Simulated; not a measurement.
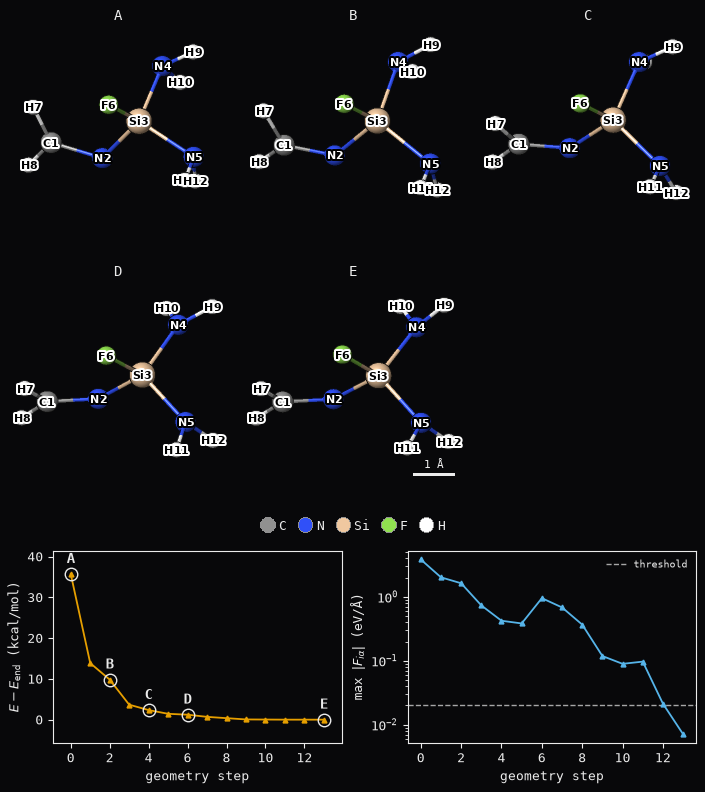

Frames of a relaxation of CH$_{6}$FN$_{3}$Si, marked on the history of the run. Style: ball-and-stick. Shown at a tilt.

The run was meant to prepare an end point of a later path (hydrogen shift) calculation, from a guessed geometry; whether the relaxed structure still is that end point isn't judged here.

Method: RKS PBE-D4/def2-SVP. (no spin polarisation; force threshold 0.02 eV/Å; at most 50 steps)

Question: Describe the path.

Answer: The energy falls by 35.7 kcal/mol in 13 geometry steps. Largest force component: 3.8 eV/Å at the start, 0.0071 eV/Å at the end. The atom that moves furthest after the best rigid fit is H10 (0.88 Å). By element the largest moves are H 0.88 Å, N 0.53 Å, F 0.28 Å, Si 0.21 Å, C 0.12 Å. Among the contacts that change: N2–Si3 1.682 → 1.765 Å, Si3–N5 1.645 → 1.720 Å, C1–N2 1.339 → 1.275 Å, N4–H10 1.084 → 1.021 Å. Among the angles between lasting bonds that change: Si3–N4–H10 102.0° → 120.0°, Si3–N5–H12 101.8° → 119.1°, Si3–N5–H11 106.2° → 119.8°. Among other motions, groups turn about N2–Si3 by about 50°. Cost: 36 s on 2 threads of AMD EPYC 7B13 (Zen 3), on a shared host, peak memory 0.17 GiB. From step 0 to 2: H12 moves most (0.32 Å), energy −25.9 kcal/mol. From step 2 to 4: H7 moves most (0.37 Å), energy −7.47 kcal/mol. From step 4 to 6: H atoms move most (0.31 Å), energy −1.13 kcal/mol. From step 6 to 13: N and H atoms move most (0.12 Å), energy −1.22 kcal/mol.
